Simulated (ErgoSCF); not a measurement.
# UCAM-B3LYP/STO-3G run of TiH3 (SMILES [H][Ti]([H])[H])

What is the vertical ionisation energy of TiH3 at UCAM-B3LYP/STO-3G? 

The calculation is run with ErgoSCF 3.8.

14 further runs of the same task are left out: 11 that didn't finish, 3 set aside as unsound or not needed.

### 1 Starting point

The species is TiH3 (4 atoms), meant as a doublet with charge 0. SMILES: `[H][Ti]([H])[H]`. The shape comes from GFN2-xTB, which is rough for such elements, and wasn't checked as a minimum.

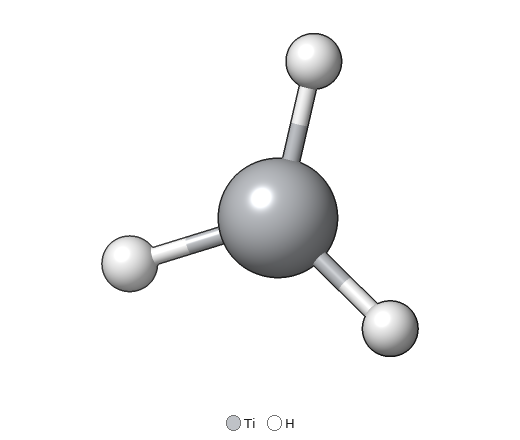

Viewed from a chosen angle; titanium light grey, hydrogen white.

### 2 A single-point energy at UCAM-B3LYP/STO-3G

input.ego reads:

```
set_nthreads("env")
molecule_inline
Ti -0.00024566 0.00013228 0.00026456
H  3.20232989 -0.05287454 0.02449085
H  -1.55549026 2.80032845 -0.03318359
H  -1.64661286 -2.74758620 0.00842818
EOF
XC.type = "Turbo"
scf.convergence_threshold = 1e-06
basis = "STO-3G"
scf.use_diagonalization = 1
scf.output_mulliken_pop = 1
spin_polarization = 1
tmpdir = "."
scf.max_number_of_iterations = 80
run "Camb3lyp"
```

Launch:

```sh
$ ergo input.ego
```

The program printed:

```text
[...]
INSC SCF_general constructor, number of basis functions: 21
[...]
INSC Energy   1 =       -644.21715879868
[...]
INDE E_LUMO =          0.11623808468
[...]
INSC Energy  13 =       -842.34639636719  ( diff     -0.000000000045588 )
[...]
RESC CONVERGED after  13 iterations.
RESC FINAL ENERGY:       -842.34639636719
RESC FINAL <S2> =          0.75038566165
[...]
INSC SCF: dipole_moment_x [atomic units] =      -0.00031393
INSC SCF: dipole_moment_y [atomic units] =       0.00017120
INSC SCF: dipole_moment_z [atomic units] =       0.00017434
[...]
```

It took 6.9 s on 1 thread of Intel Xeon at 2.50GHz (Skylake/Cascade Lake), shared host; peak memory 0.27 GiB.

### 3 The singlet cation at the same level

run.inp reads:

```
set_nthreads(1)
scf.output_mulliken_pop = 1
charge = 1
tmpdir = "."
scf.max_number_of_iterations = 80
scf.force_unrestricted = 1
basis = "STO-3G"
XC.type = "Turbo"
scf.convergence_threshold = 1e-06
scf.use_diagonalization = 1
molecule_inline
Ti  -0.00024566   0.00013228   0.00026456
H    3.20232989  -0.05287454   0.02449085
H   -1.55549026   2.80032845  -0.03318359
H   -1.64661286  -2.74758620   0.00842818
EOF
run "Camb3lyp"
```

Launch:

```sh
$ ergo run.inp
```

The program printed:

```text
[...]
INSC SCF_general constructor, number of basis functions: 21
[...]
INSC Energy   1 =       -625.67488044065
[...]
INDE E_LUMO =         -0.29486820899
[...]
INSC Energy  10 =       -842.11820073298  ( diff     -0.000000000170076 )
[...]
RESC CONVERGED after  10 iterations.
RESC FINAL ENERGY:       -842.11820073298
RESC FINAL <S2> =          0.00000000000
[...]
INSC SCF: dipole_moment_x [atomic units] =      -0.00045700
INSC SCF: dipole_moment_y [atomic units] =       0.00024696
INSC SCF: dipole_moment_z [atomic units] =       0.00069316
[...]
```

Run time: 4.8 s. Hardware: 1 thread of Intel Xeon at 2.50GHz (Skylake/Cascade Lake), shared host; peak memory 0.27 GiB.

### 4 What came out

At UCAM-B3LYP/STO-3G:

| quantity | value |
| --- | --- |
| doublet TiH3: total energy | -842.34640 Eh |
| doublet TiH3: dipole moment | 0.00 D |
| doublet TiH3: ⟨S²⟩ | 0.750 |
| singlet cation: total energy | -842.11820 Eh |
| vertical ionisation energy (to the singlet cation) | 6.210 eV |

Removing an electron at fixed nuclei costs 6.21 eV (143 kcal/mol). Only the singlet of the ionised species was computed; a triplet could lie lower. In a minimal basis such a difference can be off by several eV, whatever the method. Mulliken charges (singlet cation) run from +0.00 on H3 to +1.00 on Ti1.
